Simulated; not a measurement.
**CBFSn: density, localisation and related maps**

Input

```
crystal:
  periodic: [false, false, false]
  atoms:
    - symbol: C
      position_ang: [0.000000, 0.000000, -0.520403]
    - symbol: B
      position_ang: [0.000000, 0.000000, 0.852965]
    - symbol: F
      position_ang: [0.000000, 0.000000, 2.144853]
    - symbol: Sn
      position_ang: [0.000000, 0.000000, -2.477416]
basis:
  gaussian: {orbitals: def2-TZVPD}
hamiltonian: {xc: {name: PBE0}}
output: {forces: true, orbitals: {seedname: orbitals}}
```

Launched as:

```sh
dft run input.yaml --threads 1 --pin off --max-ram 2610MiB --events-out events.jsonl --progress --plain --runs-dir runs
```

Geometry: B3LYP-D3(BJ)/def2-SVP; core potentials replace the inner electrons of Sn.

Theory: isolated molecule in a Gaussian basis; Kohn-Sham density functional theory, functional PBE0.

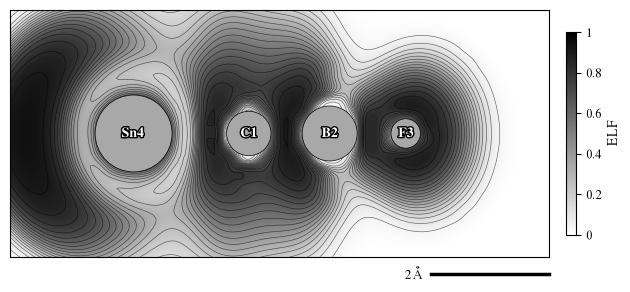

Figure 1. Electron localisation function on a plane that holds the molecular axis. Grey discs cover the atomic cores.

Q: What does the map show?

A:
- The section cuts through C, B, F and Sn sites.
- B–F (1.29 Å): the ELF peaks at about 0.85 between the atoms: a polar covalent bond.
- C–B (1.37 Å): the ELF peaks at about 0.90 between the atoms (a covalent bond).
- C–Sn (1.96 Å): the ELF peaks at about 0.85 in the valence shell of C, 0.6 Å from its nucleus, and drops to about 0.20 between the two atoms.
- The ELF also peaks beside F3, away from the bonds: lone-pair regions.

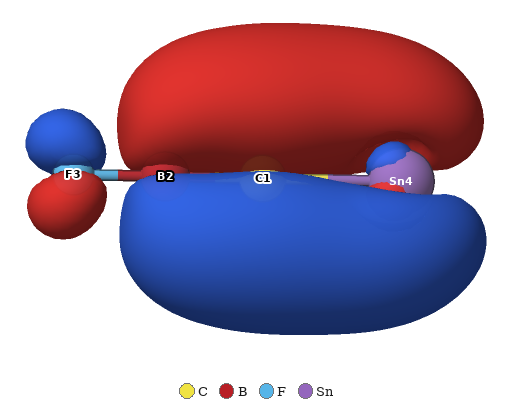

Figure 2. The HOMO at ±0.06 Å⁻³ᐟ² (blue and red are the two phases), seen from one side.

Q: What is the character of this orbital?

A: It lies mainly on C1 (about 50 %), Sn4 (about 25 %) and B2 (about 20 %). It is one of a degenerate set, so its orientation is arbitrary. Its energy is −6.54 eV.

Run time: the run behind this (4 atoms in its input) took 5.4 s (wall time) on one thread of Intel Xeon 6975P-C (Granite Rapids). The host was shared with other jobs. The program was a development build.
